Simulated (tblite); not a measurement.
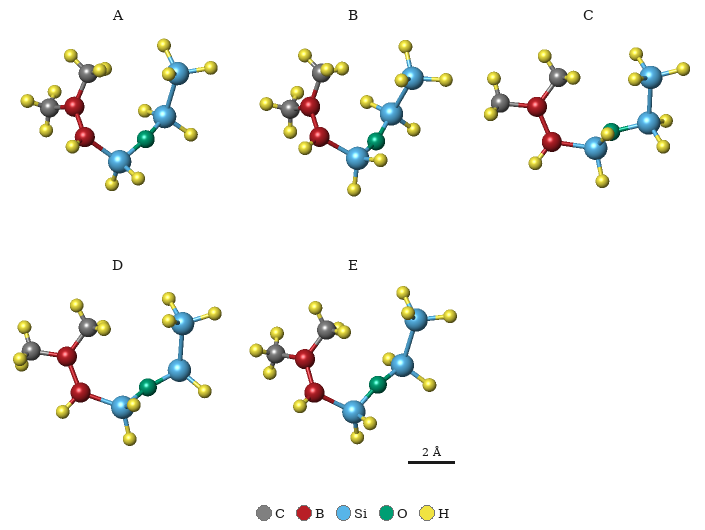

5 geometries from one relaxation of C2H14B2OSi3, in shuffled order. A ball-and-stick model, seen at a tilt.

These are results of tblite, GFN2-xTB geometry optimisation, gas phase, not measurements. 

### Order the frames from highest to lowest energy.

C, D, E, A, B. They are steps 0, 47, 64, 120, 210, at +137.0 kJ/mol, +46.8 kJ/mol, +20.8 kJ/mol, +2.91 kJ/mol relative to the last. The atom that moves furthest after the best rigid fit is an H atom (2.92 Å). Largest moves by element: H 2.92 Å, C 1.56 Å, Si 1.14 Å, B 1.09 Å, O 0.89 Å. Some distances before and after: Si–Si 2.764 → 3.198 Å, O–Si 1.719 → 1.617 Å, O–Si 1.717 → 1.637 Å, Si–Si 2.238 → 2.302 Å. Among the angles between lasting bonds that change: Si–O–Si 107.1° → 158.8°, B–Si–H 106.7° → 115.5°, O–Si–H 111.9° → 103.4°. Among other motions, groups turn about O–Si by about 120°, O–Si by about 110°, B–B by about 90°. Over 210 geometry steps the energy falls by 137.0 kJ/mol.

Run time: the GFN2-xTB geometry optimisation behind this (22 atoms in its input) took 2.1 s of wall time on one thread of Arm Neoverse V2, with a peak memory of 0.18 GiB. The host was shared, so the time is rough.
